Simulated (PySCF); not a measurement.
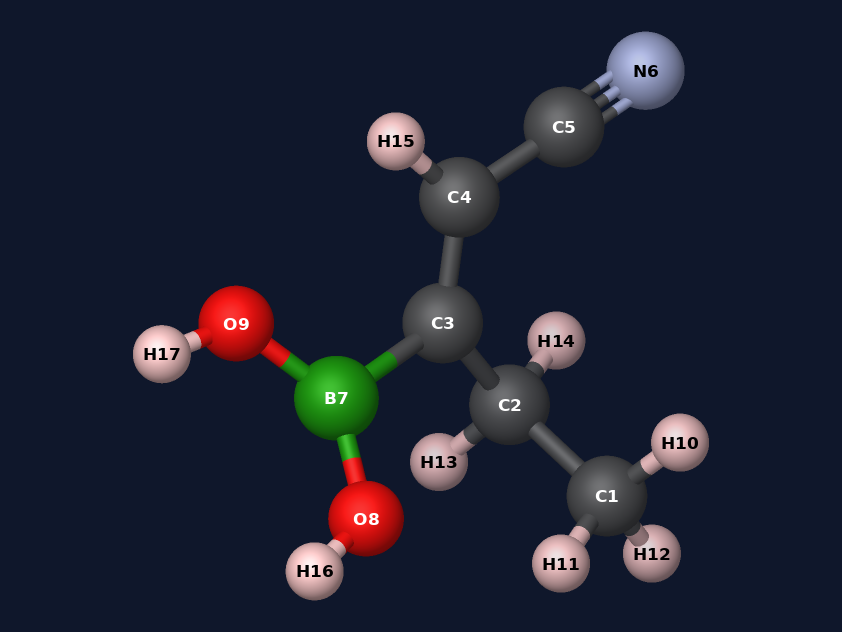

The species has charge +1 and is a spin doublet. The geometry was computed by an optimisation with GFN2-xTB. No frequency run is at hand to confirm it as a minimum. Method: UKS B3LYP, pcH-1 on B C H N O, non-relativistic (PySCF 2.14.0). Fermi-contact and spin-dipolar terms alone, no spin-orbit part.

**Which nucleus has the largest dipolar (anisotropic) hyperfine coupling?**

13C at C4: principal values −34.4, −31.9, 66.2 MHz.

List the isotropic and dipolar parts for the nuclei with the largest dipolar parts, one of each equivalent set.

| atom | isotope | a_iso (MHz) | dipolar part (MHz) |
| --- | --- | --- | --- |
| C4 | 13C | 20.6 | −34.4, −31.9, 66.2 |
| C3 | 13C | 8.3 | −34.0, −24.4, 58.4 |
| N6 | 14N | 5.7 | −14.6, −12.0, 26.6 |
| H15 | 1H | −13.2 | −15.1, −5.3, 20.4 |
| C5 | 13C | −20.4 | −8.2, −5.4, 13.6 |
| C1 | 13C | 16.9 | −6.9, −6.5, 13.4 |
| C2 | 13C | −12.2 | −7.1, −5.8, 13.0 |
| O9 | 17O | −21.4 | −9.7, 4.6, 5.2 |

The geometry is semi-empirical. Around B such bond lengths and angles can be off by a tenth of an ångström or more and by several degrees, and values that hang on the shape move with them.

The PySCF run behind this (17 atoms in its input) needed 1.7 min (wall time) on one thread of Arm Neoverse V2, with a peak memory of 1 GiB. The host was shared with other jobs.
